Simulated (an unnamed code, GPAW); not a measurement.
**Geometry or basis: what sets the conductance of butane-1,4-diamine between two Ag chains**

Aim: the conductance of butane-1,4-diamine between two Ag chains after relaxation, and whether geometry, basis or functional moves it most.

Calculated with GPAW 26.7.0 and the unnamed code; unnamed-code plane waves; relaxation of the junction with the lead ends held; PAW set soft_1, in the first sound run; inputs show where later runs differ.

**1. Set-up**

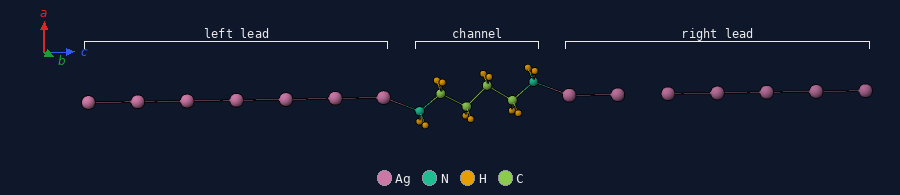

Start, viewed from the side, with the c axis across the page; silver pink, nitrogen teal, hydrogen orange, carbon green.

The cell holds 32 atoms: 14 Ag, 2 N, 12 H and 4 C. Its edges and angles: a = 9.275 Å, b = 9.000 Å, c = 44.520 Å, α = 90.0°, β = 90.0°, γ = 90.0°. Regions: left lead, 7 atoms (7 Ag); channel, 18 atoms (2 N, 12 H and 4 C); right lead, 7 atoms (7 Ag). Vacuum lies along a and b. The structure is stacked along c, and the current runs across the ab planes.

**2. Relaxation**

Transmission follows bond lengths closely, so the atoms between the held lead ends are relaxed first, from a slightly shaken start that lets symmetry break.

The input, input.yaml:

```yaml
crystal:
  lattice:
    - [9.2748233239, 0.0, 0.0]
    - [0.0, 9.0, 0.0]
    - [0.0, 0.0, 44.5197469151]
  atoms:
    - { symbol: Ag, position: [0.5, 0.5, 0.0298743837] }
    - { symbol: Ag, position: [0.5, 0.5, 0.089623151] }
    - { symbol: Ag, position: [0.5, 0.5, 0.1493719183] }
    - { symbol: Ag, position: [0.5, 0.5, 0.2091206857] }
    - { symbol: Ag, position: [0.5, 0.5, 0.268869453] }
    - { symbol: Ag, position: [0.5029406874, 0.5025046555, 0.3286010111] }
    - { symbol: Ag, position: [0.5021105706, 0.4978301544, 0.387134169] }
    - { symbol: "N", position: [0.4214725151, 0.5015898053, 0.4307819812] }
    - { symbol: H, position: [0.3469857942, 0.5883529768, 0.4342367867] }
    - { symbol: H, position: [0.3547032868, 0.4106094846, 0.4337151319] }
    - { symbol: H, position: [0.5913206595, 0.5972986572, 0.4545874687] }
    - { symbol: H, position: [0.5876542911, 0.3979423158, 0.4553291485] }
    - { symbol: C, position: [0.5195678809, 0.5003963862, 0.4562267896] }
    - { symbol: C, position: [0.4434436297, 0.49882391, 0.487591983] }
    - { symbol: H, position: [0.3794774529, 0.5998976379, 0.4886955238] }
    - { symbol: H, position: [0.3845800468, 0.4047155731, 0.4897045327] }
    - { symbol: H, position: [0.6226942178, 0.4011060723, 0.5113416222] }
    - { symbol: H, position: [0.6188383896, 0.5955059659, 0.5112004166] }
    - { symbol: C, position: [0.5626266521, 0.5014155606, 0.5121526319] }
    - { symbol: C, position: [0.4754589574, 0.5032669036, 0.5428215117] }
    - { symbol: H, position: [0.4090758328, 0.4085119434, 0.5455761542] }
    - { symbol: H, position: [0.409038177, 0.5954311086, 0.5464272683] }
    - { symbol: H, position: [0.6538538391, 0.4073346931, 0.5650393339] }
    - { symbol: H, position: [0.6491973701, 0.5950063169, 0.5663008231] }
    - { symbol: "N", position: [0.5800288206, 0.5011182007, 0.568343428] }
    - { symbol: Ag, position: [0.4999005808, 0.5005518094, 0.6116340124] }
    - { symbol: Ag, position: [0.4983700109, 0.4977884688, 0.6704592764] }
    - { symbol: Ag, position: [0.5, 0.5, 0.731130547] }
    - { symbol: Ag, position: [0.5, 0.5, 0.7908793143] }
    - { symbol: Ag, position: [0.5, 0.5, 0.8506280817] }
    - { symbol: Ag, position: [0.5, 0.5, 0.910376849] }
    - { symbol: Ag, position: [0.5, 0.5, 0.9701256163] }
kpoints:
  mp_grid: { grid: [1, 1, 2] }
hamiltonian:
  xc: pbe
  pseudopotentials: { kind: paw, paw: { folder: soft_1 } }
scf:
  occupations: { method: fermi_dirac, width: 0.1 }
relax:
  f_tol: 0.03
  max_steps: 80
  constraints: [{ sites: [0, 1, 2, 3, 4, 27, 28, 29, 30, 31] }]
```

Run with:

```console
dft run input.yaml --threads 4 --pin off --max-ram 8192MiB --backend cpu --events-out ev --progress --plain --runs-dir out
```

Numbers of over 12 decimals in the logs are rounded to 6 here.

Log:

```text
Engine: dft, aarch64-unknown-linux-gnu
Pseudopotentials: kind: paw
Pseudopotential: Ag, paw, valence charge 19, recommended cutoff 420 eV (normal), soft_1/Ag.paw
Pseudopotential: N, paw, valence charge 5, recommended cutoff 420 eV (normal), soft_1/N.paw
Pseudopotential: H, paw, valence charge 1, recommended cutoff 420 eV (normal), soft_1/H.paw
Pseudopotential: C, paw, valence charge 4, recommended cutoff 420 eV (normal), soft_1/C.paw
Functional definition: PBE
  parameter kappa = 0.804
  parameter beta = 0.066725
  exchange = pbe_x(kappa = kappa, mu = beta*pi^2/3)
  correlation = pbe_c(beta = beta)
Crystal: 32 atoms, lattice volume = 3716.215 Å³
Basis set: ecut = 420 eV, 72661 PW (Γ), exchange–correlation on 128×128×600 points (8 copies of the dense FFT grid, shifted against one another)
Bands: 184, of which v1, the nominal top of the filled ones, is band 152 counted from 1 (151 counted from 0)
Symmetry: 1 space group operations
Space group: P1 (ITA 1), of the structure as read, at distance tolerance 1.5e-4 Å
k-points: 2
Non-local potential: Ag, projectors of the file, l = 0: 3, l = 1: 2, l = 2: 2, l = 3: 1
Non-local potential: N, projectors of the file, l = 0: 2, l = 1: 2, l = 2: 1
Non-local potential: H, projectors of the file, l = 0: 2, l = 1: 1
Non-local potential: C, projectors of the file, l = 0: 2, l = 1: 2, l = 2: 1
PAW form: soft (Blöchl's): semilocal exchange-correlation on the pseudo side does not see the compensation charge
PAW one-centre angular grid: Ag, 590 points (default); XC on 64 Gauss nodes
PAW one-centre angular grid: N, 110 points (default); XC on 64 Gauss nodes
PAW one-centre angular grid: H, 110 points (default); XC on 64 Gauss nodes
PAW one-centre angular grid: C, 110 points (default); XC on 64 Gauss nodes
Initial density: superposition of atomic densities (neutral atoms: chi_scale 0, normalization atom)
Initial wavefunctions: pseudopotential atomic-orbital guess
Functional: x = pbe(κ = 0.804, μ = 0.219515), c = pbe(β = 0.066725)
SCF iter   1: F=—  HF=-108223.926488 eV  |F-HF|=—  |Δ(HF+E_count)|=         —  Δρ=2.63e-2  dr2=2.98e1  ethr=3.10e-3  ⟨swp⟩=9.5  Hψ=1716  notcnv=0  defer=1
preconditioner: auto → LDOS  [insulator: Δε(μ)=0.379 eV  Ē_g=7.181 eV  σ=0.100 eV  W_gap=0.74  n_scr=372 (ndim 8)  ℏωp=8.3 eV  f_vac=0.764  D(μ)=4.62/eV (n_scr^D=6)  ε∞_Penn≈2.3  β→1.0]
SCF iter   2: F=—  HF=-108224.918040 eV  |F-HF|=—  |Δ(HF+E_count)|=   9.92e-1  Δρ=2.80e-2  dr2=3.81e1  ethr=3.10e-3  ⟨swp⟩=7.0  Hψ=1338  notcnv=0  defer=39
SCF iter   3: F=—  HF=-108213.989781 eV  |F-HF|=—  |Δ(HF+E_count)|=    1.09e1  Δρ=2.86e-3  dr2=4.81e-1  ethr=3.10e-3  ⟨swp⟩=6.0  Hψ=1146  notcnv=0  defer=23
SCF iter   4: F=—  HF=-108213.861113 eV  |F-HF|=—  |Δ(HF+E_count)|=   1.29e-1  Δρ=1.08e-3  dr2=5.81e-2  ethr=1.58e-4  ⟨swp⟩=3.5  Hψ=860  notcnv=0  defer=29
SCF iter   5: F=—  HF=-108213.850068 eV  |F-HF|=—  |Δ(HF+E_count)|=   1.10e-2  Δρ=3.98e-4  dr2=9.38e-3  ethr=1.91e-5  ⟨swp⟩=3.5  Hψ=762  notcnv=0  defer=23
SCF iter   6: F=—  HF=-108213.848851 eV  |F-HF|=—  |Δ(HF+E_count)|=   1.22e-3  Δρ=1.12e-4  dr2=7.50e-4  ethr=3.08e-6  ⟨swp⟩=2.0  Hψ=545  notcnv=0  defer=23
SCF iter   7: F=—  HF=-108213.848956 eV  |F-HF|=—  |Δ(HF+E_count)|=   1.05e-4  Δρ=5.50e-5  dr2=1.54e-4  ethr=2.47e-7  ⟨swp⟩=2.0  Hψ=569  notcnv=0  defer=23
SCF iter   8: F=-108213.848999 eV  HF=-108213.848998 eV  |F-HF|=1.04e-6  |Δ(HF+E_count)|=   4.22e-5  Δρ=1.29e-5  dr2=9.70e-6  ethr=7.40e-9  ⟨swp⟩=3.0  Hψ=1453  notcnv=0
SCF 1 converged in 8 iterations: F = -108213.848999 eV  dr2 = 9.70e-6
  greatest PAW one-centre occupation: 1.001 electrons in one spin orbital (limit 2), on the Ag atom at site 25 (counted from 0), in its partial waves of l = 0
relax step   1: F+E_penalty+E_count = -108213.84899891 eV  Δ(F+E_penalty+E_count) = +0.000e0 eV  max|allowed force component| = 5.757e0 eV/Å  Δτ_max = 0.0000 Å  (8 SCF iters, dr2 threshold 2.25e-5 eV, accepted)
Initial density: handed on by an earlier stage of this run
Initial wavefunctions: those handed on with the density
iter 1 solved again at ethr=1.61e-4 eV; its pass at ethr=3.10e-3 eV (dr2=4.89e-1 eV) is discarded
SCF iter   1: F=—  HF=-108214.932095 eV  |F-HF|=—  |Δ(HF+E_count)|=         —  Δρ=5.20e-3  dr2=4.92e-1  ethr=1.61e-4  ⟨swp⟩=1.0  Hψ=1599  notcnv=0  defer=27
preconditioner: auto → LDOS  [insulator: Δε(μ)=0.345 eV  Ē_g=6.877 eV  σ=0.100 eV  W_gap=0.70  n_scr=372 (ndim 8)  ℏωp=8.4 eV  f_vac=0.782  D(μ)=5.17/eV (n_scr^D=6)  ε∞_Penn≈2.5  β→1.0]
SCF iter   2: F=—  HF=-108214.902837 eV  |F-HF|=—  |Δ(HF+E_count)|=   2.93e-2  Δρ=1.93e-3  dr2=1.78e-1  ethr=1.61e-4  ⟨swp⟩=3.0  Hψ=682  notcnv=0  defer=27
SCF iter   3: F=—  HF=-108214.853407 eV  |F-HF|=—  |Δ(HF+E_count)|=   4.94e-2  Δρ=8.73e-4  dr2=3.71e-2  ethr=5.87e-5  ⟨swp⟩=3.0  Hψ=707  notcnv=0  defer=27
SCF iter   4: F=—  HF=-108214.842892 eV  |F-HF|=—  |Δ(HF+E_count)|=   1.05e-2  Δρ=1.48e-4  dr2=6.63e-4  ethr=1.22e-5  ⟨swp⟩=3.0  Hψ=552  notcnv=0  defer=27
SCF iter   5: F=—  HF=-108214.842817 eV  |F-HF|=—  |Δ(HF+E_count)|=   7.59e-5  Δρ=5.96e-5  dr2=1.12e-4  ethr=2.18e-7  ⟨swp⟩=3.0  Hψ=634  notcnv=0  defer=27
SCF iter   6: F=-108214.842801 eV  HF=-108214.842803 eV  |F-HF|=1.36e-6  |Δ(HF+E_count)|=   1.39e-5  Δρ=1.24e-5  dr2=6.53e-6  ethr=3.29e-8  ⟨swp⟩=3.0  Hψ=1267  notcnv=0
SCF 2 converged in 6 iterations: F = -108214.842801 eV  dr2 = 6.53e-6
relax step   2: F+E_penalty+E_count = -108214.84280131 eV  Δ(F+E_penalty+E_count) = -9.938e-1 eV  max|allowed force component| = 1.587e0 eV/Å  Δτ_max = 0.1921 Å  (6 SCF iters, dr2 threshold 1.00e-4 eV, accepted)
SCF iter   1: F=—  HF=-108215.241552 eV  |F-HF|=—  |Δ(HF+E_count)|=         —  Δρ=5.51e-3  dr2=5.21e-1  ethr=1.99e-3  ⟨swp⟩=4.5  Hψ=1082  notcnv=0  defer=24
preconditioner: auto → LDOS  [insulator: Δε(μ)=0.350 eV  Ē_g=6.877 eV  σ=0.100 eV  W_gap=0.70  n_scr=372 (ndim 8)  ℏωp=8.4 eV  f_vac=0.781  D(μ)=5.11/eV (n_scr^D=6)  ε∞_Penn≈2.5  β→1.0]
SCF iter   2: F=—  HF=-108215.219951 eV  |F-HF|=—  |Δ(HF+E_count)|=   2.16e-2  Δρ=2.02e-3  dr2=2.03e-1  ethr=1.71e-4  ⟨swp⟩=3.0  Hψ=918  notcnv=0  defer=28
SCF iter   3: F=—  HF=-108215.154063 eV  |F-HF|=—  |Δ(HF+E_count)|=   6.59e-2  Δρ=7.44e-4  dr2=2.70e-2  ethr=6.68e-5  ⟨swp⟩=3.0  Hψ=592  notcnv=0  defer=28
SCF iter   4: F=—  HF=-108215.146864 eV  |F-HF|=—  |Δ(HF+E_count)|=   7.20e-3  Δρ=1.77e-4  dr2=1.09e-3  ethr=8.87e-6  ⟨swp⟩=3.0  Hψ=660  notcnv=0  defer=28
SCF iter   5: F=—  HF=-108215.146681 eV  |F-HF|=—  |Δ(HF+E_count)|=   1.83e-4  Δρ=5.94e-5  dr2=1.21e-4  ethr=3.59e-7  ⟨swp⟩=3.0  Hψ=638  notcnv=0  defer=28
SCF iter   6: F=-108215.146680 eV  HF=-108215.146675 eV  |F-HF|=4.98e-6  |Δ(HF+E_count)|=   6.31e-6  Δρ=1.31e-5  dr2=4.82e-6  ethr=3.29e-8  ⟨swp⟩=3.0  Hψ=1349  notcnv=0
SCF 3 converged in 6 iterations: F = -108215.146680 eV  dr2 = 4.82e-6
  greatest PAW one-centre occupation: 1.001 electrons in one spin orbital (limit 2), on the Ag atom at site 26 (counted from 0), in its partial waves of l = 0
relax step   3: F+E_penalty+E_count = -108215.14667966 eV  Δ(F+E_penalty+E_count) = -3.039e-1 eV  max|allowed force component| = 3.030e-1 eV/Å  Δτ_max = 0.1903 Å  (6 SCF iters, dr2 threshold 1.00e-4 eV, accepted)
[... from here on, the SCF cycles and remarks between the steps are left out ...]
relax step   4: F+E_penalty+E_count = -108215.24870525 eV  Δ(F+E_penalty+E_count) = -1.020e-1 eV  max|allowed force component| = 1.594e-1 eV/Å  Δτ_max = 0.1927 Å  (6 SCF iters, dr2 threshold 5.74e-6 eV, accepted)
relax step   5: F+E_penalty+E_count = -108215.30659406 eV  Δ(F+E_penalty+E_count) = -5.789e-2 eV  max|allowed force component| = 7.141e-2 eV/Å  Δτ_max = 0.1950 Å  (6 SCF iters, dr2 threshold 1.59e-6 eV, accepted)
relax step   6: F+E_penalty+E_count = -108215.32704825 eV  Δ(F+E_penalty+E_count) = -2.045e-2 eV  max|allowed force component| = 2.193e-1 eV/Å  Δτ_max = 0.2000 Å  (7 SCF iters, dr2 threshold 1.02e-6 eV, accepted)
relax step   7: F+E_penalty+E_count = -108215.33913087 eV  Δ(F+E_penalty+E_count) = -1.208e-2 eV  max|allowed force component| = 7.921e-2 eV/Å  Δτ_max = 0.0883 Å  (6 SCF iters, dr2 threshold 9.65e-6 eV, accepted)
relax step   8: F+E_penalty+E_count = -108215.34850281 eV  Δ(F+E_penalty+E_count) = -9.372e-3 eV  max|allowed force component| = 1.435e-1 eV/Å  Δτ_max = 0.1594 Å  (8 SCF iters, accepted)
relax step   9: F+E_penalty+E_count = -108215.35299445 eV  Δ(F+E_penalty+E_count) = -4.492e-3 eV  max|allowed force component| = 1.292e-1 eV/Å  Δτ_max = 0.1539 Å  (7 SCF iters, dr2 threshold 2.69e-6 eV, accepted)
relax step  10: F+E_penalty+E_count = -108215.35422702 eV  Δ(F+E_penalty+E_count) = -1.233e-3 eV  max|allowed force component| = 7.141e-2 eV/Å  Δτ_max = 0.0210 Å  (4 SCF iters, dr2 threshold 1.35e-5 eV, accepted)
relax step  11: F+E_penalty+E_count = -108215.35470127 eV  Δ(F+E_penalty+E_count) = -4.742e-4 eV  max|allowed force component| = 1.333e-2 eV/Å  Δτ_max = 0.0345 Å  (6 SCF iters, dr2 threshold 1.56e-6 eV, accepted)
iter 1 solved again at ethr=1.18e-10 eV; its pass at ethr=3.10e-3 eV (dr2=3.57e-7 eV) is discarded
SCF iter   1: F=—  HF=-108215.354617 eV  |F-HF|=—  |Δ(HF+E_count)|=         —  Δρ=3.32e-6  dr2=3.57e-7  ethr=1.18e-10  ⟨swp⟩=1.5  Hψ=865  notcnv=0  defer=23
preconditioner: auto → LDOS  [insulator: Δε(μ)=0.373 eV  Ē_g=6.869 eV  σ=0.100 eV  W_gap=0.73  n_scr=372 (ndim 8)  ℏωp=8.4 eV  f_vac=0.780  D(μ)=4.68/eV (n_scr^D=6)  ε∞_Penn≈2.5  β→1.0]
SCF iter   2: F=—  HF=-108215.354702 eV  |F-HF|=—  |Δ(HF+E_count)|=   8.50e-5  Δρ=4.35e-6  dr2=6.94e-7  ethr=1.17e-10  ⟨swp⟩=3.0  Hψ=671  notcnv=0  defer=23
SCF iter   3: F=-108215.354701 eV  HF=-108215.354701 eV  |F-HF|=3.01e-8  |Δ(HF+E_count)|=   1.70e-7  Δρ=9.82e-7  dr2=3.67e-8  ethr=3.29e-11  ⟨swp⟩=3.0  Hψ=1501  notcnv=0
SCF 12 converged in 3 iterations: F = -108215.354701 eV  dr2 = 3.67e-8
relax step  12: F+E_penalty+E_count = -108215.35470141 eV  Δ(F+E_penalty+E_count) = -1.468e-7 eV  max|allowed force component| = 1.312e-2 eV/Å  Δτ_max = 0.0000 Å  (3 SCF iters, accepted)
SCF converged after 3 iterations
Free energy (F): -108215.354701 eV
Harris-Foulkes:  -108215.354701 eV  (|F-HF|=3.01e-8)
Internal energy: -108215.189650 eV  (E = F + TS)
E sigma→0 (E₀):  -108215.272176 eV
Entropy (-TS):   -0.165051 eV (-5.158 meV/atom)
Fermi energy:    -2.682578 eV
--- Per-component energies (eV) ---
  E_band       = -8707.137444
  E_kinetic    = 7348.846845
  E_local      = -101960.069768  (includes V_loc(G=0)·N_el)
  E_nonlocal   = 634.144787
  E_hartree    = 47863.731494
  E_xc         = -2610.768080
  E_vxc        = -3294.472276  (∫ρ·V_xc dr)
  E_paw        = -56083.560603  (= ΣΔE_a)
  E_vpaw       = -7163.066035  (= ΣTr[D̂ρ^β])
  E_aug_tail   = -0.005740  (compensation charges beyond the density's cutoff)
  E_ewald      = -3407.508587
  E_smearing   = -0.165051  (= −TS)
  E_closure    = 0.000000  (closes the sum)
  Σ components = -108215.354701   (vs F -108215.354701, Δ=0.00e0)
--- Forces (eV/Å), atoms counted from 1 ---
  atom   1  Ag     0.00004076     0.00000399    -0.05740265
  atom   2  Ag    -0.00101597    -0.00005835     0.06985741
  atom   3  Ag    -0.00360103    -0.00024808    -0.09519105
  atom   4  Ag     0.04105966     0.00244402     0.16753116
  atom   5  Ag    -0.03495581    -0.00160262     0.04007249
  atom   6  Ag    -0.00176428    -0.00046214     0.00448470
  atom   7  Ag     0.00406829    -0.00034474    -0.00381371
  atom   8  N     -0.00471156    -0.00088486     0.01093311
  atom   9  H     -0.00106512     0.00166711    -0.00246773
  atom  10  H     -0.00111412    -0.00119523    -0.00248795
  atom  11  H      0.00156697     0.00031225     0.00095425
  atom  12  H      0.00260297    -0.00078727     0.00098787
  atom  13  C      0.00274824     0.00097520    -0.00346360
  atom  14  C     -0.00738814    -0.00306093    -0.00160240
  atom  15  H      0.00036142    -0.00137591     0.00179126
  atom  16  H      0.00182518     0.00333624     0.00156764
  atom  17  H     -0.00146229     0.00210634    -0.00152417
  atom  18  H     -0.00238047    -0.00340083    -0.00120503
  atom  19  C      0.00889786     0.00215238    -0.00111772
  atom  20  C     -0.00349662    -0.00058594     0.00388233
  atom  21  H     -0.00094664     0.00090294    -0.00092729
  atom  22  H     -0.00070672    -0.00162090     0.00005211
  atom  23  H      0.00272175    -0.00567671     0.00307864
  atom  24  H      0.00170780     0.00308365     0.00360675
  atom  25  N     -0.00041764     0.00384983    -0.01312457
  atom  26  Ag    -0.00203181     0.00046902     0.00329214
  atom  27  Ag     0.00001182     0.00036168    -0.00417959
  atom  28  Ag     0.03592508     0.00171842    -0.03892419
  atom  29  Ag    -0.04104190    -0.00236447    -0.16738084
  atom  30  Ag     0.00358016     0.00023040     0.09517039
  atom  31  Ag     0.00101665     0.00005703    -0.06984670
  atom  32  Ag    -0.00003998    -0.00000340     0.05739983
  max |Σ_I F_I| component: 5.50e-6 eV/Å
--- Relaxed structure (12 steps of the walk, 12 accepted, 0 SCFs on fresh bases) ---
  F+E_penalty+E_count = -108215.35470141 eV   max|allowed force component| = 1.312e-2 eV/Å
  atoms:
    - { symbol: Ag, position: [0.5, 0.5, 0.029874] }
    - { symbol: Ag, position: [0.5, 0.5, 0.089623151] }
    - { symbol: Ag, position: [0.5, 0.5, 0.1493719183] }
    - { symbol: Ag, position: [0.5, 0.5, 0.2091206857] }
    - { symbol: Ag, position: [0.5, 0.5, 0.268869453] }
    - { symbol: Ag, position: [0.623735, 0.508190, 0.324159] }
    - { symbol: Ag, position: [0.533230, 0.504187, 0.379787] }
    - { symbol: N, position: [0.437450, 0.501158, 0.429271] }
    - { symbol: H, position: [0.369785, 0.590949, 0.429598] }
    - { symbol: H, position: [0.372335, 0.409374, 0.429391] }
    - { symbol: H, position: [0.600201, 0.600577, 0.454779] }
    - { symbol: H, position: [0.602554, 0.404882, 0.454608] }
    - { symbol: C, position: [0.530771, 0.501792, 0.456216] }
    - { symbol: C, position: [0.450195, 0.500125, 0.486345] }
    - { symbol: H, position: [0.377843, 0.597272, 0.487430] }
    - { symbol: H, position: [0.380168, 0.401132, 0.487257] }
    - { symbol: H, position: [0.623457, 0.403679, 0.512615] }
    - { symbol: H, position: [0.621085, 0.599817, 0.512795] }
    - { symbol: C, position: [0.551076, 0.500808, 0.513703] }
    - { symbol: C, position: [0.470470, 0.499086, 0.543826] }
    - { symbol: H, position: [0.401074, 0.400268, 0.545256] }
    - { symbol: H, position: [0.398643, 0.595975, 0.545432] }
    - { symbol: H, position: [0.631523, 0.410023, 0.570438] }
    - { symbol: H, position: [0.628797, 0.591570, 0.570667] }
    - { symbol: N, position: [0.563769, 0.499726, 0.570776] }
    - { symbol: Ag, position: [0.467546, 0.496435, 0.620212] }
    - { symbol: Ag, position: [0.376703, 0.492237, 0.675807] }
    - { symbol: Ag, position: [0.5, 0.5, 0.731130547] }
    - { symbol: Ag, position: [0.5, 0.5, 0.790879] }
    - { symbol: Ag, position: [0.5, 0.5, 0.850628] }
    - { symbol: Ag, position: [0.5, 0.5, 0.910376849] }
    - { symbol: Ag, position: [0.5, 0.5, 0.9701256163] }
```

It took 4.2 min on 4 threads of Arm Neoverse V1, shared host; peak memory 5.8 GiB.

Step by step:

```tsv
step	energy less that of the first step (eV)	largest force component (eV/Å)
1	0.0000	5.7566
2	-0.9938	1.5875
3	-1.2977	0.3030
4	-1.3997	0.1594
5	-1.4576	0.0714
6	-1.4780	0.2193
7	-1.4901	0.0792
8	-1.4995	0.1435
9	-1.5040	0.1292
10	-1.5052	0.0714
11	-1.5057	0.0133
12	-1.5057	0.0131
```

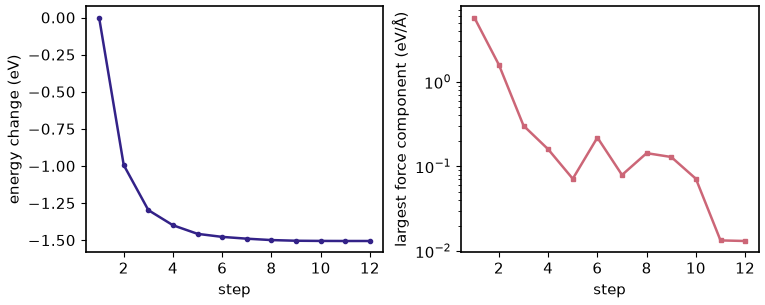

Energy and largest force along the relaxation.

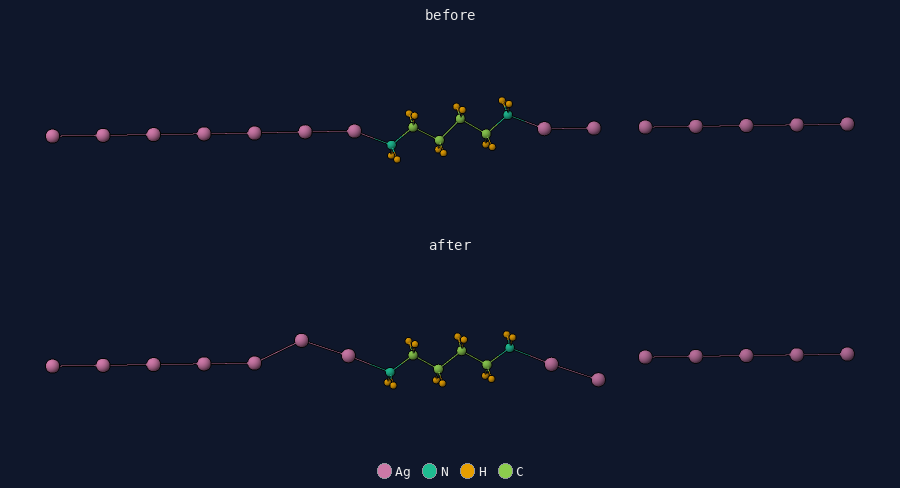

Before and after, at one scale.

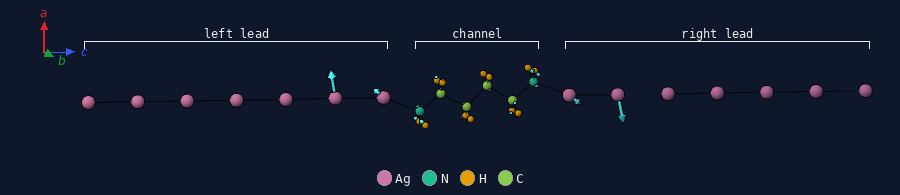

Displacements in the relaxation, exaggerated; the longest in the cell stands for 1.15 Å.

The atoms that moved most (Å):

```tsv
atom	dx	dy	dz	length
Ag27	-1.128	-0.050	0.238	1.154
Ag6	1.120	0.051	-0.198	1.139
Ag26	-0.300	-0.037	0.382	0.487
Ag7	0.289	0.057	-0.327	0.440
H23	-0.207	0.024	0.240	0.318
H9	0.211	0.023	-0.207	0.296
H24	-0.189	-0.031	0.194	0.273
H10	0.164	-0.011	-0.193	0.253
```

This step gave:

```
free energy         : -108215.3547 eV
smearing term TS    : 0.1651 eV
symmetry operations : 1
```

The relaxation lowered the energy of the cell by 1.51 eV.

(Part 1 of 4 ends here.)

[Logs are printed without paths, hosts, clocks, repeated set-up lines and the standing remarks that a program may print on its own settings, such as how far it seeks lower states.]

[Hosts, paths, dates, database ids (printed as entryN), source tags and the programs' standing remarks are cut or masked in the printed files.]
